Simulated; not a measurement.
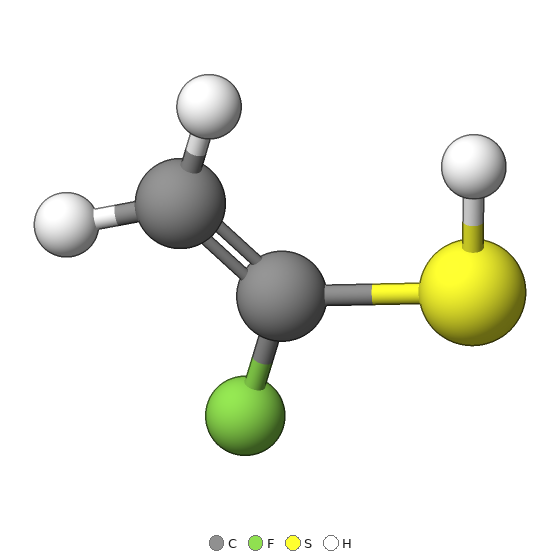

Starting geometry of the run.

The calculation was set up as follows.

```yaml
crystal:
  periodic: [false, false, false]
  atoms:
    - {symbol: C, position_ang: [-0.520885, 0.633247, 0.457037]}
    - {symbol: C, position_ang: [0.323528, -0.369367, 0.285774]}
    - {symbol: F, position_ang: [0.879519, -0.983006, 1.335402]}
    - {symbol: S, position_ang: [0.908719, -1.118309, -1.187625]}
    - {symbol: H, position_ang: [-0.973238, 1.133068, -0.385918]}
    - {symbol: H, position_ang: [-0.764195, 0.959915, 1.458983]}
    - {symbol: H, position_ang: [0.207853, -0.323446, -2.009252]}
basis:
  gaussian: {orbitals: def2-SVP}
hamiltonian: {xc: {name: PBE}, dispersion: d3bjatm}
md: {timestep: 1 fs, n_steps: 20, ensemble: nvt_nose_hoover, temperature: 300, initial_velocities: maxwell_boltzmann, seed: 963}
```

It was started with:

```sh
dft run in.yaml --threads 2 --pin off --events-out ev --progress --plain --max-ram 4352MiB
```

What the program printed (its end):

```
mean field -15657.01278799 eV, -575.3846072542 hartree, gradient 9.2e-6 eV, S^2 0.000000; 1 other end points of the search recorded, 0 dependent functions left out
the calculation of the forces begins
reference -15657.01281149 eV, -575.3846081179 hartree; 20, 20 occupied and 55, 55 virtual orbitals, 843 factors
md step    20: t =    20.00 fs  T =   234.5 K  F+E_penalty+E_count = -15657.14216275 eV  E_kin = 0.151573 eV  conserved = -15656.99214270 eV  (28 SCF iters, 3 dispersion substeps)
Total energy: -15657.14218626 eV, -575.3893625527 hartree
Atom 0 at    -0.556227     0.673443     0.483089 Å, force     0.155969    -0.147729    -0.148138 eV/Å
Atom 1 at     0.266086    -0.356323     0.284411 Å, force     1.332904    -0.852237    -0.112719 eV/Å
Atom 2 at     0.902066    -0.992258     1.303175 Å, force    -0.556992     0.214056     0.207188 eV/Å
Atom 3 at     0.926992    -1.137384    -1.178831 Å, force    -0.759359     0.851086    -0.559645 eV/Å
Atom 4 at    -0.948097     1.244935    -0.350754 Å, force    -0.342864     0.167347    -0.269470 eV/Å
Atom 5 at    -0.743163     0.958546     1.509763 Å, force    -0.199268     0.294391     0.523137 eV/Å
Atom 6 at     0.261118    -0.287291    -2.061676 Å, force     0.369610    -0.526914     0.359647 eV/Å
Dipole moment:    -0.172250     0.227433    -0.244159 e Å
```

Self-consistency was reached.

Cost: the run behind this (7 atoms in its input) took 18 s of wall time on 2 threads of Arm Neoverse V2. The host was shared, and the program was a development build.
